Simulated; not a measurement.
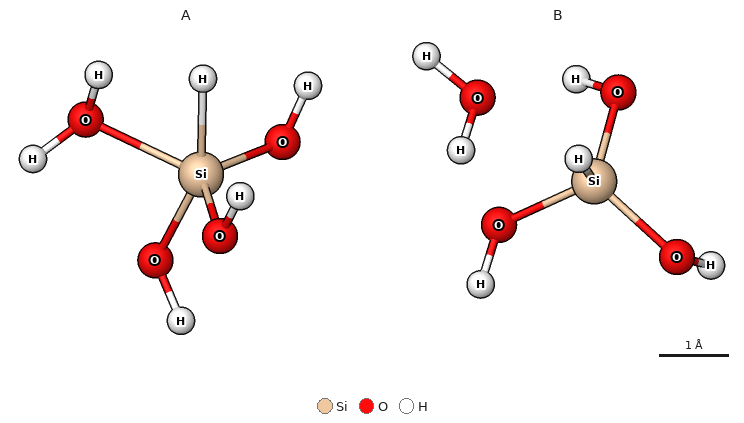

Two geometries of SiH$_{6}$O$_{4}$ (started from a transition state, displaced along its imaginary mode), drawn at one scale. One is the start of a relaxation, the other its converged end. A ball-and-stick model, seen at a tilt.

Level of theory: RKS PBE0-D4/def2-TZVP. (force threshold 0.005 eV/Å; at most 200 steps)

Which one is relaxed?

Answer. Structure B is the relaxed one. An H atom moves most after the best rigid fit: 2.54 Å. By element the largest moves are H 2.54 Å, O 1.47 Å, Si 1.07 Å. Among the contacts that change: H–Si 2.114 → 4.072 Å, O–Si 1.888 → 3.451 Å, H–Si 1.616 → 1.474 Å, O–Si 1.650 → 1.617 Å. Bonds break, among them: O–Si (1.89 → 3.45 Å). Among the angles between lasting bonds that change: O–Si–H 157.1° → 110.0°, O–Si–H 93.3° → 113.1°, O–Si–O 96.3° → 111.4°. Among other motions, groups turn about O–Si by about 80°. Over 51 accepted moves (57 points after the start) the energy falls by 33.5 kcal/mol. Largest force component: 0.83 eV/Å at the start, 0.0048 eV/Å at the end. The line search rejected the trial steps at points 19, 24, 29, 30, 34, 44 of the run, counted from 0. Cost: 80 s on 8 threads of Arm Neoverse V1, with other jobs on the host.
